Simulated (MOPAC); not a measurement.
# C₃H₇FSn: geometry relaxation (part 1 of 2)

System: C₃H₇FSn, SMILES C=[CH][SnH]([CH3])[F].
Method: PM6, closed shell (MOPAC 23.2.5).

The atoms were displaced at random from an optimised geometry.

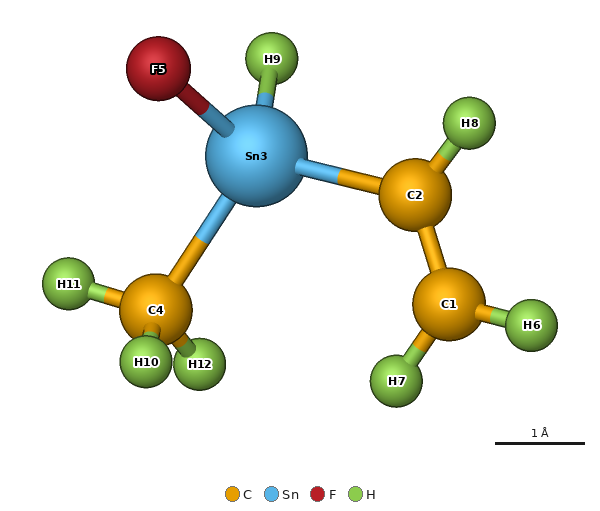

**Figure 1.** The structure as given in the input (ball-and-stick view, seen at a tilt; atoms are numbered from 1 in the order of the input). Sticks mark near contacts. Bond lengths as drawn: C–C 1.31 Å, C–H 1.08 to 1.10 Å, C–Sn 2.11 to 2.13 Å, F–Sn 1.94 Å and H–Sn 1.71 Å.

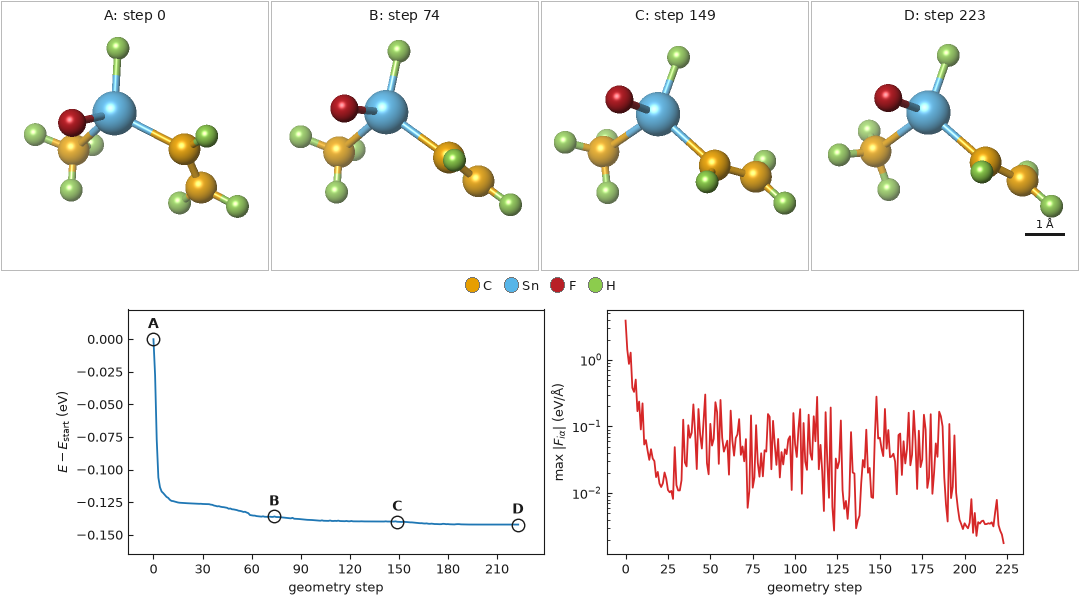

**Figure 2.** Frames of the relaxation (ball-and-stick view, seen at a tilt) above the curves, on which the letters mark them (steps are counted from 0).

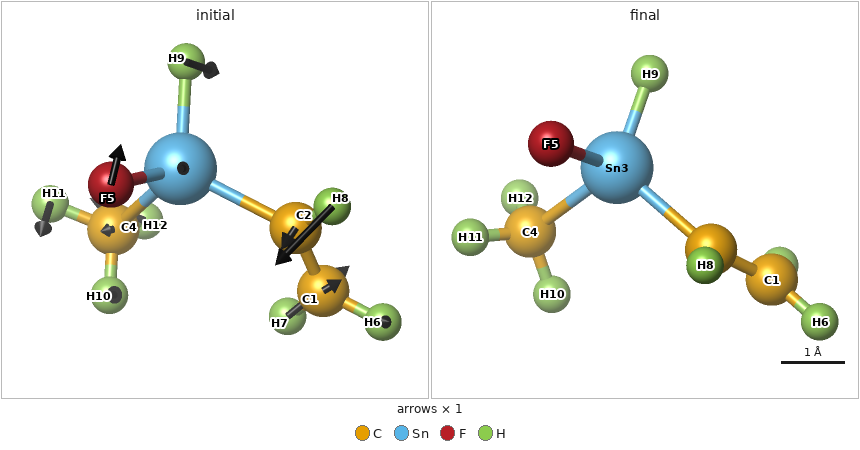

**Figure 3.** Before (left) and after (right) the relaxation, at one scale (ball-and-stick view, seen at a tilt). The black arrows give the displacements, at true length. The energy falls by 0.142 eV in 223 geometry steps. The largest force component goes from 3.9 to 0.0018 eV/Å. The atom that moves furthest after the best rigid fit is H8 (1.35 Å). By element the largest moves are H 1.35 Å, F 0.68 Å, C 0.42 Å, Sn 0.24 Å. Among the contacts that change: Sn3–F5 1.939 → 2.000 Å, Sn3–H9 1.714 → 1.679 Å, C1–C2 1.313 → 1.326 Å, C1–H6 1.095 → 1.085 Å. Among the angles that change: Sn3–C2–H8 118.9° → 113.9°, C2–Sn3–F5 106.3° → 102.4°, C1–C2–H8 119.3° → 122.9°. (Atoms are counted from 1 in the order of the input.)

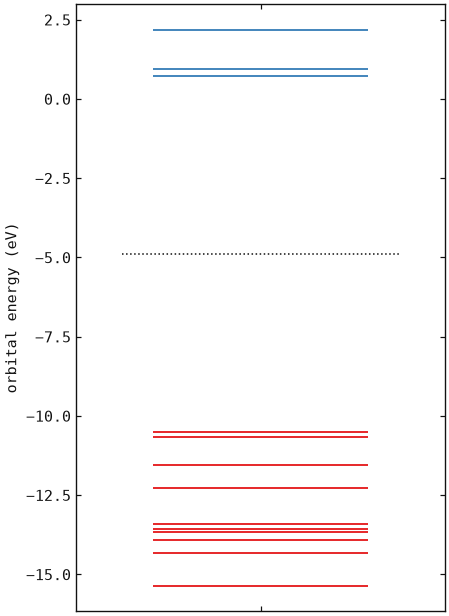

**Figure 4.** Orbital energies near the frontier; the dotted line parts filled from empty levels, and levels within 0.02 eV of each other stand side by side. Highest filled −10.52 eV, lowest empty 0.71 eV, 11.23 eV apart.

The input and output of the run follow.

**Input file (run.mop)**
```
PM6 BONDS PRECISE GNORM=0.02 DISP SINGLET CYCLES=300 AUX(PRECISION=9) THREADS=1
C3H7FSn, PM6

C -2.042412 1 -0.395810 1 -0.054439 1
C -1.332725 1 0.111675 1 0.927082 1
Sn 0.764520 1 0.310056 1 0.796336 1
C 1.513064 1 -0.231454 1 -1.120245 1
F 1.142845 1 2.206982 1 0.931885 1
H -3.130606 1 -0.503017 1 0.005892 1
H -1.583324 1 -0.736300 1 -0.996590 1
H -1.833156 1 0.447769 1 1.819310 1
H 1.626615 1 -0.344966 1 2.125639 1
H 0.952576 1 0.289061 1 -1.878124 1
H 2.554245 1 0.071330 1 -1.190515 1
H 1.423053 1 -1.310600 1 -1.286696 1
```

Run as:
```bash
mopac run.mop
```

**Output**
```
MOPAC v23.2.5
PM6 CALCULATION RESULTS

 *  PM6        - The PM6 Hamiltonian to be used
 *  SINGLET    - SPIN STATE DEFINED AS A SINGLET
 *  PRECISE    - TIGHTER CRITERIA TO BE USED
 *  THREADS=1  - MULTI-THREADING NOT USED
 *  CYCLES=    - DO A MAXIMUM OF 300 STEPS
 *  GNORM      - EXIT WHEN GRADIENT NORM DROPS BELOW 0.020
 *  AUX        - OUTPUT AUXILIARY INFORMATION
 *  DISP       - PRINT DISPERSION AND HYDROGEN BOND ENERGIES
 *  BONDS      - FINAL BOND-ORDER MATRIX TO BE PRINTED
PM6 BONDS PRECISE GNORM=0.02 DISP SINGLET CYCLES=300 AUX(PRECISION=9) THREADS=1
 C3H7FSn, PM6

   ATOM   CHEMICAL          X               Y               Z
  NUMBER   SYMBOL      (ANGSTROMS)     (ANGSTROMS)     (ANGSTROMS)

     1       C         -2.04241200  *  -0.39581000  *  -0.05443900  *
     2       C         -1.33272500  *   0.11167500  *   0.92708200  *
     3      Sn          0.76452000  *   0.31005600  *   0.79633600  *
     4       C          1.51306400  *  -0.23145400  *  -1.12024500  *
     5       F          1.14284500  *   2.20698200  *   0.93188500  *
     6       H         -3.13060600  *  -0.50301700  *   0.00589200  *
     7       H         -1.58332400  *  -0.73630000  *  -0.99659000  *
     8       H         -1.83315600  *   0.44776900  *   1.81931000  *
     9       H          1.62661500  *  -0.34496600  *   2.12563900  *
    10       H          0.95257600  *   0.28906100  *  -1.87812400  *
    11       H          2.55424500  *   0.07133000  *  -1.19051500  *
    12       H          1.42305300  *  -1.31060000  *  -1.28669600  *

          CARTESIAN COORDINATES

    NO.       ATOM           X           Y           Z

     1         C         -2.0424     -0.3958     -0.0544
     2         C         -1.3327      0.1117      0.9271
     3        Sn          0.7645      0.3101      0.7963
     4         C          1.5131     -0.2315     -1.1202
     5         F          1.1428      2.2070      0.9319
     6         H         -3.1306     -0.5030      0.0059
     7         H         -1.5833     -0.7363     -0.9966
     8         H         -1.8332      0.4478      1.8193
     9         H          1.6266     -0.3450      2.1256
    10         H          0.9526      0.2891     -1.8781
    11         H          2.5542      0.0713     -1.1905
    12         H          1.4231     -1.3106     -1.2867

           Empirical Formula: C3 H7 Sn F  =    12 atoms

      MOLECULAR POINT GROUP   :   C1

 SINGLET STATE CALCULATION

      RHF CALCULATION, NO. OF DOUBLY OCCUPIED LEVELS = 15

          Geometry optimization using EF

          DIAGONAL MATRIX USED AS START HESSIAN

 CYCLE:     1 TIME:   0.004 TIME LEFT:  2.00D  GRAD.:   162.671 HEAT: -29.81894
 CYCLE:     2 TIME:   0.008 TIME LEFT:  2.00D  GRAD.:    75.988 HEAT: -30.45627
 CYCLE:     3 TIME:   0.000 TIME LEFT:  2.00D  GRAD.:    47.717 HEAT: -31.59560
 CYCLE:     4 TIME:   0.000 TIME LEFT:  2.00D  GRAD.:    52.584 HEAT: -32.26433
 CYCLE:     5 TIME:   0.004 TIME LEFT:  2.00D  GRAD.:    17.807 HEAT: -32.43666
 CYCLE:     6 TIME:   0.000 TIME LEFT:  2.00D  GRAD.:    16.682 HEAT: -32.51172
 CYCLE:     7 TIME:   0.004 TIME LEFT:  2.00D  GRAD.:    21.382 HEAT: -32.54010
 CYCLE:     8 TIME:   0.000 TIME LEFT:  2.00D  GRAD.:    10.124 HEAT: -32.57423
 CYCLE:     9 TIME:   0.000 TIME LEFT:  2.00D  GRAD.:     9.421 HEAT: -32.60669
 CYCLE:    10 TIME:   0.004 TIME LEFT:  2.00D  GRAD.:     5.253 HEAT: -32.62397
[... 204 lines of further cycles ...]
 CYCLE:   215 TIME:   0.004 TIME LEFT:  2.00D  GRAD.:     0.163 HEAT: -33.09570
 CYCLE:   216 TIME:   0.000 TIME LEFT:  2.00D  GRAD.:     0.152 HEAT: -33.09570
 CYCLE:   217 TIME:   0.000 TIME LEFT:  2.00D  GRAD.:     0.168 HEAT: -33.09571
 CYCLE:   218 TIME:   0.004 TIME LEFT:  2.00D  GRAD.:     0.134 HEAT: -33.09570
 CYCLE:   219 TIME:   0.000 TIME LEFT:  2.00D  GRAD.:     0.225 HEAT: -33.09570
 CYCLE:   220 TIME:   0.000 TIME LEFT:  2.00D  GRAD.:     0.371 HEAT: -33.09555
 CYCLE:   221 TIME:   0.004 TIME LEFT:  2.00D  GRAD.:     0.146 HEAT: -33.09571
 CYCLE:   222 TIME:   0.000 TIME LEFT:  2.00D  GRAD.:     0.119 HEAT: -33.09571
 CYCLE:   223 TIME:   0.000 TIME LEFT:  2.00D  GRAD.:     0.112 HEAT: -33.09571
 CYCLE:   224 TIME:   0.004 TIME LEFT:  2.00D  GRAD.:     0.080 HEAT: -33.09571

 HEAT OF FORMATION IS ESSENTIALLY STATIONARY

 -------------------------------------------------------------------------------
 PM6 BONDS PRECISE GNORM=0.02 DISP SINGLET CYCLES=300 AUX(PRECISION=9) THREADS=1
 C3H7FSn, PM6

     GEOMETRY OPTIMISED USING EIGENVECTOR FOLLOWING (EF).
     SCF FIELD WAS ACHIEVED

                              PM6 CALCULATION

          FINAL HEAT OF FORMATION =        -33.09571 KCAL/MOL =    -138.47244 KJ/MOL

          TOTAL ENERGY            =     -23228.03735 KCAL/MOL = ELECTRONIC ENERGY + CORE-CORE REPULSION
          ENERGY OF ATOMS         =      23194.93204 KCAL/MOL
                              SUM =        -33.10531 KCAL/MOL
          DISPERSION ENERGY       =          0.00000 KCAL/MOL
                              SUM =        -33.10531 KCAL/MOL = FINAL HEAT OF FORMATION

          TOTAL ENERGY            =      -1007.26303 EV
          ELECTRONIC ENERGY       =      -2917.29287 EV
          CORE-CORE REPULSION     =       1910.02984 EV
          COSMO AREA              =        142.92 SQUARE ANGSTROMS
          COSMO VOLUME            =        136.31 CUBIC ANGSTROMS

          GRADIENT NORM           =          0.08021          =       0.02316 PER ATOM
          IONIZATION POTENTIAL    =         10.522776 EV
          HOMO LUMO ENERGIES (EV) =        -10.523  0.713
          NO. OF FILLED LEVELS    =         15
          MOLECULAR WEIGHT        =        180.7767         POINT GROUP:  C1

          MOLECULAR DIMENSIONS (Angstroms)

            Atom       Atom       Distance
            H    11    H     6     5.84079
            H    10    F     5     3.95346
            H     9    H     8     3.40455

          SCF CALCULATIONS        =        249

          WALL-CLOCK TIME         =      0.367 SECONDS
          COMPUTATION TIME        =      0.363 SECONDS

   ATOM   CHEMICAL          X               Y               Z
  NUMBER   SYMBOL      (ANGSTROMS)     (ANGSTROMS)     (ANGSTROMS)

     1       C         -2.17481288  *  -0.59059988  *   0.26846558  *
     2       C         -1.36988344  *   0.42054936  *   0.56630321  *
     3      Sn          0.73318796  *   0.22342869  *   0.72291509  *
     4       C          1.63212912  *  -0.02822875  *  -1.19563638  *
     5       F          1.29895101  *   2.06332656  *   1.26586508  *
     6       H         -3.25095686  *  -0.48126248  *   0.18766846  *
     7       H         -1.85081177  *  -1.60369843  *   0.07873295  *
     8       H         -1.73104069  *   1.42635233  *   0.74687156  *
     9       H          1.29452626  *  -0.78185775  *   1.94561988  *
    10       H          0.87641831  *  -0.18366937  *  -1.95939907  *
    11       H          2.18782404  *   0.87155461  *  -1.45683121  *
    12       H          2.32001026  *  -0.86577120  *  -1.20600979  *

                             CARTESIAN COORDINATES

   1    C       -2.174812882    -0.590599878     0.268465576
   2    C       -1.369883440     0.420549358     0.566303210
   3   Sn        0.733187959     0.223428687     0.722915088
   4    C        1.632129116    -0.028228751    -1.195636379
   5    F        1.298951013     2.063326555     1.265865083
   6    H       -3.250956860    -0.481262485     0.187668460
   7    H       -1.850811767    -1.603698434     0.078732948
   8    H       -1.731040689     1.426352328     0.746871556
   9    H        1.294526257    -0.781857746     1.945619880
  10    H        0.876418310    -0.183669374    -1.959399067
  11    H        2.187824040     0.871554614    -1.456831214
  12    H        2.320010263    -0.865771198    -1.206009792

           Empirical Formula: C3 H7 Sn F  =    12 atoms

      MOLECULAR POINT GROUP   :   C1

                  EIGENVALUES
 -36.64416 -26.50419 -24.22149 -20.06737 -16.61437 -15.37060 -14.31458 -13.91688
 -13.67132 -13.58125 -13.40401 -12.29009 -11.55219 -10.66732 -10.52278   0.71277
   0.95012   2.18289   3.00769   3.90043   5.50246   5.82909   5.87286   5.91103
   6.20833   6.57524   7.08130

              NET ATOMIC CHARGES AND DIPOLE CONTRIBUTIONS
```
